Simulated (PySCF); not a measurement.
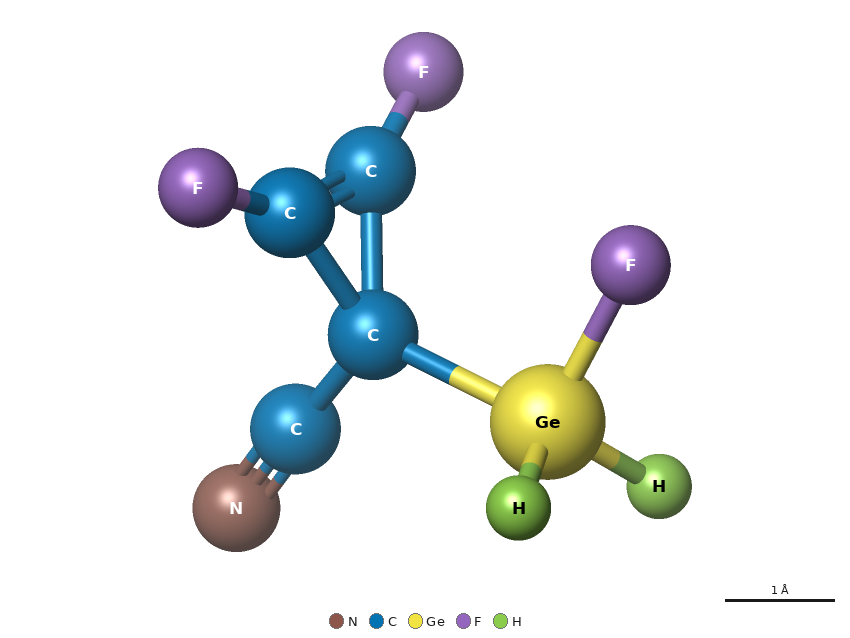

A ball-and-stick model of a molecule. Double and triple bonds are drawn as two and three sticks.

The geometry was computed by an optimisation with GFN2-xTB. No frequency run is at hand to confirm it as a minimum.

Question: Count the atoms of each element.

Answer: C₄H₂F₃GeN, 11 atoms: 4 carbon, 2 hydrogen, 3 fluorine, 1 germanium and 1 nitrogen.

Question: How many bonds of each kind are drawn?

Answer: 4 C–C, 2 C–F, 2 Ge–H, 1 C–N, 1 C–Ge, 1 F–Ge.

Question: Name functional groups in it.

Answer: Among them: nitrile, alkene, C–F bond.

Question: Give a SMILES string for it.

Answer: N#C[C]1([GeH2][F])C(F)=C1F

The parts below concern this one geometry. Atoms keep their numbers from picture to picture.

## Geometry

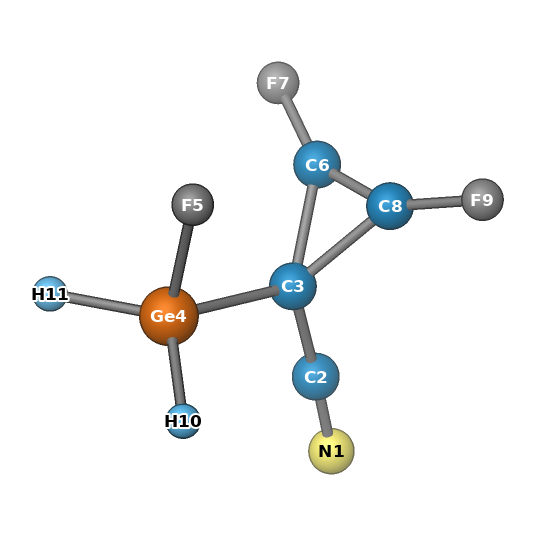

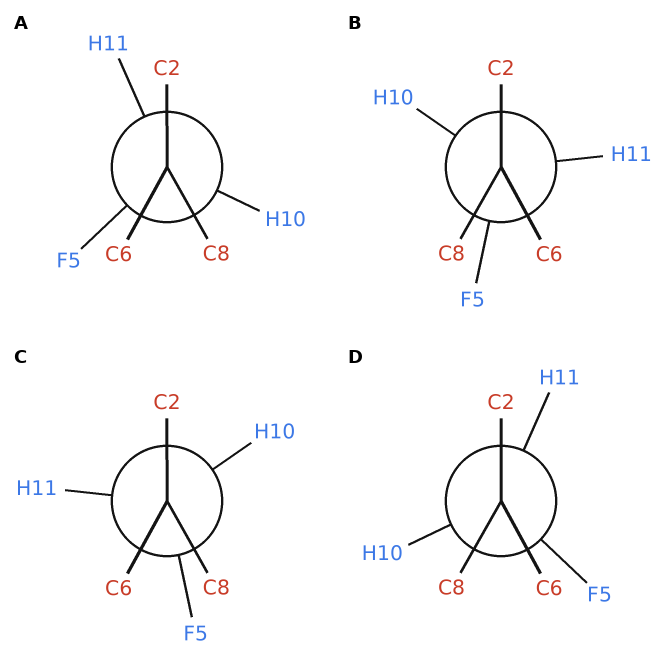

Atoms fade into the background with distance from the viewer. Bonds that would overlap in a projection are set slightly apart. No frequency run is at hand to confirm it as a minimum.

Question: Which Newman projection shows the view along C3–Ge4, with C3 in front?

Answer: C. The torsion angle C6–C3–Ge4–F5 is −42°, synclinal (gauche).

## Electronic properties

No frequency run is at hand to confirm it as a minimum. Level of theory: B3LYP/pcJ-1 (pcSseg-1 on Ge), gas phase (PySCF 2.14.0).

Predict the main results.

- dipole moment: 1.57 D
- HOMO energy (Kohn–Sham orbital): −7.96 eV
- LUMO energy (Kohn–Sham orbital): −1.08 eV
- HOMO–LUMO gap: 6.88 eV

## Spin–spin coupling

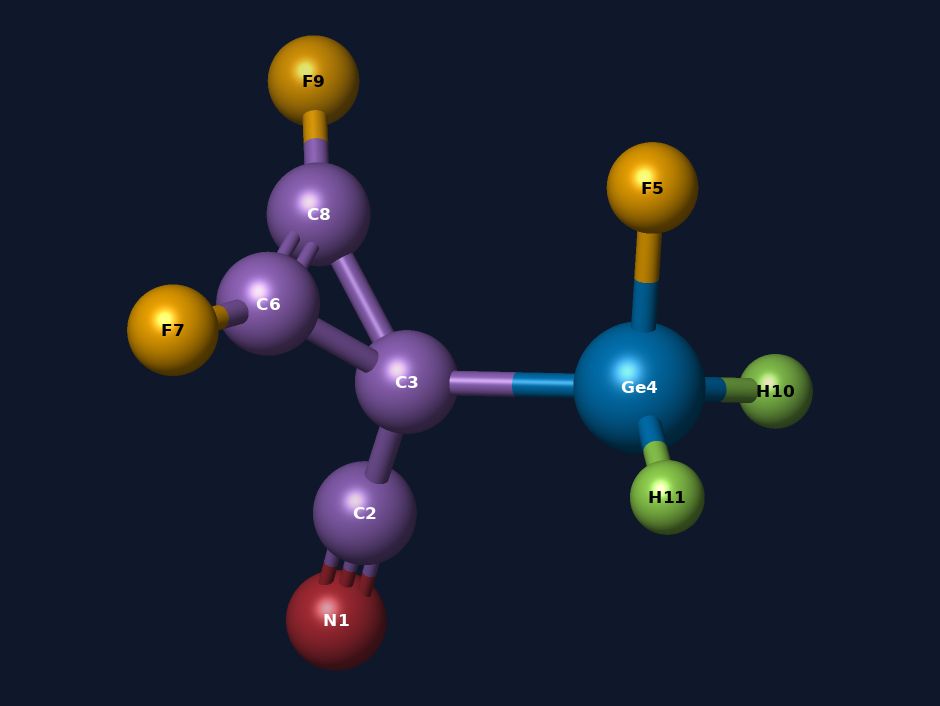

No frequency run is at hand to confirm it as a minimum. Method: B3LYP/pcJ-1 (pcSseg-1 on Ge) indirect spin-spin coupling, non-relativistic, gas phase (PySCF 2.14.0). Isotopes: 13C, 19F, 1H, 15N.

Give the spin–spin coupling constants of these pairs, with the number of bonds between them: C6/F7, C8/F9, C3/F9, C3/F5, F5/H10, F5/H11, C6/F9, C2/F5, F5/C6, F5/C8, F7/F9.

| pair | bonds apart | J (Hz) |
| --- | --- | --- |
| C6, F7 | 1 | −530.7 |
| C8, F9 | 1 | −532.4 |
| C3, F9 | 2 | 21.7 |
| C3, F5 | 2 | 12.7 |
| F5, H10 | 2 | 36.7 |
| F5, H11 | 2 | 41.0 |
| C6, F9 | 2 | −34.2 |
| C2, F5 | 3 | 0.8 |
| F5, C6 | 3 | −0.6 |
| F5, C8 | 3 | 0.6 |
| F7, F9 | 3 | 7.5 |

Density functionals are unreliable for couplings to fluorine, so those rows may be far off.

## Quadrupole coupling

No frequency run is at hand to confirm it as a minimum. Electric field gradients from the ground-state density, B3LYP/pcJ-1 (pcSseg-1 on Ge) (PySCF 2.14.0), non-relativistic apart from any core potentials.

Give the largest field-gradient component, the quadrupole coupling constant and the asymmetry for 14N at N1 (Q = 20.44 mb), 73Ge at Ge4 (Q = −196 mb), 2H at H10 (Q = 2.86 mb), 2H at H11 (Q = 2.86 mb).

```tsv
atom	V_zz (a.u.)	e²qQ/h (MHz)	η
N1	−0.988	−4.75	0.02
Ge4	2.131	−98.2	0.45
H10	0.151	0.102	0.01
H11	0.152	0.102	0.01
```

The geometry is semi-empirical. Around Ge such bond lengths and angles can be off by a tenth of an ångström or more and by several degrees, and values that hang on the shape move with them.

The PySCF run behind this (11 atoms in its input) took 81 s (wall time) on one thread of Arm Neoverse V1, with a peak memory of 1.1 GiB. The host was shared, so the time is rough.
